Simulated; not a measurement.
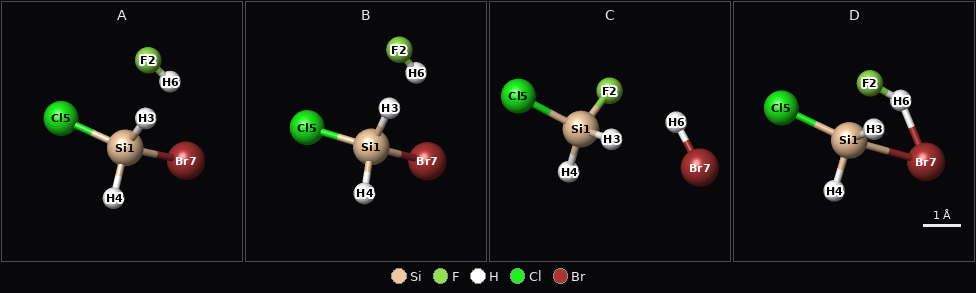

4 geometries from a converged minimum-energy path of SiH₃BrClF, shuffled. A ball-and-stick model, seen from a free direction.

Theory: RKS r2SCAN/def2-SVP. Run with 5 movable images; climbing image; force threshold 0.03 eV/Å; iteration limit 60; starting path through a guess of the saddle point.

### Which frame is the top of the path?

D. In order along the path, whose images run from 0 to 6: C (image 0, 0.00 eV), D (image 3, +1.35 eV), A (image 5, +0.60 eV), B (image 6, +0.46 eV). Breaking: H6–Br7 (1.43 → 1.84 at the top → 2.48 Å), Si1–F2 (1.63 → 1.96 at the top → 3.09 Å). Forming: F2–H6 (2.16 → 1.04 at the top → 0.93 Å), Si1–Br7 (3.77 → 2.56 at the top → 2.25 Å).

Time and hardware: of two timed runs behind this, the shorter took 51 s of wall time and the longer 1.9 min, on 2 threads of AMD EPYC 7R13 (Zen 3). The hosts were shared, so the times are rough. The program was a development build.
